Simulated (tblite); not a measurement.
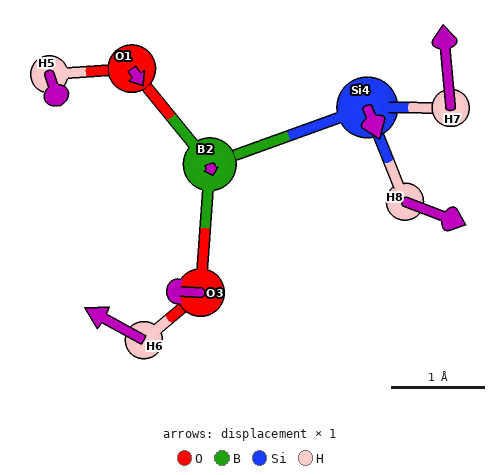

A relaxation of BSiH₄O₂ (multiplicity 2). The starting structure is drawn; purple arrows show the displacements, at their true length. The two geometries are superimposed by the best rigid fit.

Style: ball-and-stick. Shown at a tilt.

Level of theory: GFN2-xTB geometry optimisation, gas phase in tblite 0.8.0. 

> Which element moves most?

Hydrogen: up to 1.15 Å, against 0.81 Å for oxygen.

> What happened in the run?

H7 moves most after the best rigid fit: 1.15 Å. By element the largest moves are H 1.15 Å, O 0.81 Å, Si 0.45 Å, B 0.14 Å. Near-neighbour distances that change, for instance: O1–B2 1.468 → 1.369 Å, B2–O3 1.452 → 1.369 Å, B2–Si4 1.951 → 1.906 Å, O1–H5 0.986 → 0.959 Å. Among the angles between lasting bonds that change: B2–Si4–H7 104.2° → 125.5°, B2–Si4–H8 105.3° → 125.6°, B2–O1–H5 108.1° → 117.4°. Groups turn about B2–O3 by about 80°, O1–B2 by about 65°. Over 62 geometry steps the energy falls by 40.6 kcal/mol.

Run time: the GFN2-xTB geometry optimisation behind this (8 atoms in its input) needed 0.21 s on one thread of Arm Neoverse V1, with a peak memory of 0.18 GiB. The host was shared, so the time is rough.
